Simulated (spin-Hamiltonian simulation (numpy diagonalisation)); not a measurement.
# Tetrahedral Co²⁺: resonance fields against angle

Each point is a computed resonance of high-spin Co²⁺ in a tetrahedral site at 9.4 GHz for one direction of the field in the xy plane; larger points absorb more strongly. Spin S = 3/2; g = 2.3477, 2.3407 and 2.3092 along x, y and z; D = 6600 MHz; E = 660 MHz. Nuclei are left out.

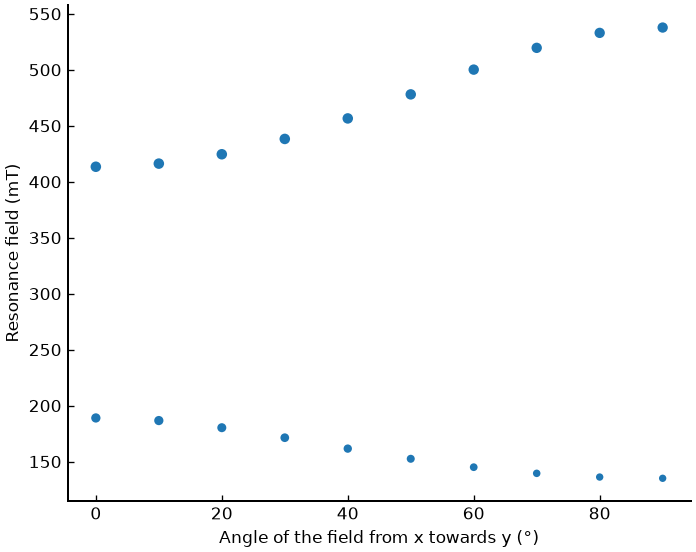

A spin of 3/2 has three allowed transitions in a strong field. With the field along x the lines run from 189.0 to 413.4 mT.
